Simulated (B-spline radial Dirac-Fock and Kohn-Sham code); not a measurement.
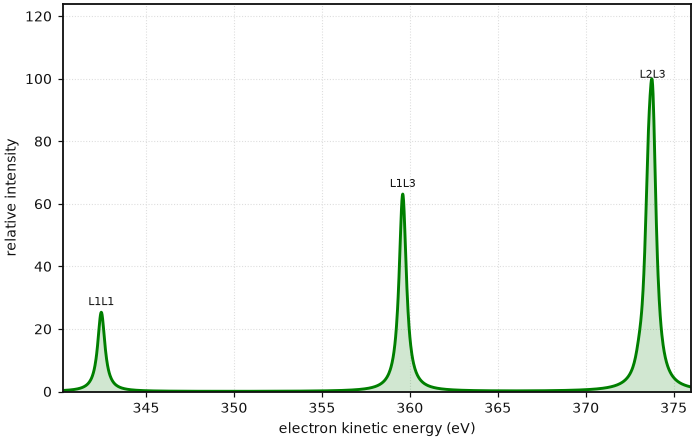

Auger groups that fill a K (1s) hole, broadened by 0.50 eV full width. Kinetic energies count from the vacuum level; very weak lines are left out. The figure is for the ion N³⁻, configuration [Ne], inside a Watson sphere of charge +3 and radius 1.241 Å that stands in for a crystal. Method: independent-particle Coulomb rates on relativistic LDA orbitals, configuration-average energies from Dirac–Fock (computed with a B-spline radial atomic code).

Q: How wide is the K level from this decay?

A: The non-radiative width is 0.127 eV.

Q: Which group is strongest?

A: K-L2L3 at 373.8 eV, 36 % of the non-radiative width.
